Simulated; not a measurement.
**Single-point calculation of SiHF2**

SiHF2, multiplicity 2, computed with B3LYP/def2-TZVPP, UKS.

The geometry was optimised with r2SCAN/def2-SVP.

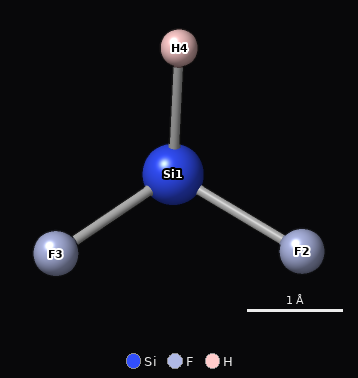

*The structure as given in the input (ball-and-stick view, seen on its broad side; atoms are numbered from 1 in the order of the input).*

Input file:
```yaml
crystal:
  periodic: [false, false, false]
  atoms:
    - {symbol: Si, position_ang: [0.021640, -0.001275, 0.049153]}
    - {symbol: F, position_ang: [-0.596663, 1.310642, -0.673938]}
    - {symbol: F, position_ang: [-0.493229, -1.290869, -0.786394]}
    - {symbol: H, position_ang: [1.515351, 0.063702, -0.080121]}
basis:
  gaussian:
    orbitals: def2-TZVPP
magnetization:
  spin_polarized: true
  initial_magnetization: 1
hamiltonian:
  xc: {name: B3LYP}
```

Launch command:
```bash
dft run in.yaml --threads 1 --pin off --max-ram 3480MiB --events-out events.jsonl --progress --plain --runs-dir runs
```

The program's output:
```
Functional definition: B3LYP
  name "B3LYP"
  parameter a0 = 0.2
  parameter ax = 0.72
  parameter ac = 0.81
  exchange = (1 - a0 - ax)*slater_x + ax*b88_x + a0*exact_x
  correlation = (1 - ac)*vwn_rpa_c + ac*lyp_c
662 factors; their error is unknown
mean field evaluation 1: about -13329.7595 eV, gradient 3.3e1 eV
mean field evaluation 2: about -13322.6393 eV, gradient 6.1e1 eV
mean field evaluation 4: about -13332.8251 eV, gradient 5.2e-1 eV
mean field evaluation 8: about -13332.8531 eV, gradient 8.1e-3 eV
mean field evaluation 16: about -13332.8531 eV, gradient 6.5e-6 eV
mean field -13332.85312355 eV, -489.9733149582 hartree, gradient 6.3e-6 eV, S^2 0.752028; 0 other end points of the search recorded, 0 dependent functions left out
reference -13332.85330768 eV, -489.9733217248 hartree; 17, 16 occupied and 101, 102 virtual orbitals, 662 factors
Total energy: -13332.85330768 eV, -489.9733217248 hartree
```

Results in brief:

| quantity | value |
| --- | --- |
| outcome | converged |
| total energy | −489.973322 hartree |
| basis functions | 118 |
| ⟨S²⟩ | 0.752 |
| SCF solution under orbital rotations | stable |
| hardware | 1 thread of Arm Neoverse V2, 24 GiB of memory available, shared host |
| wall time | 3.6 s |
| peak memory | 0.2 GiB |
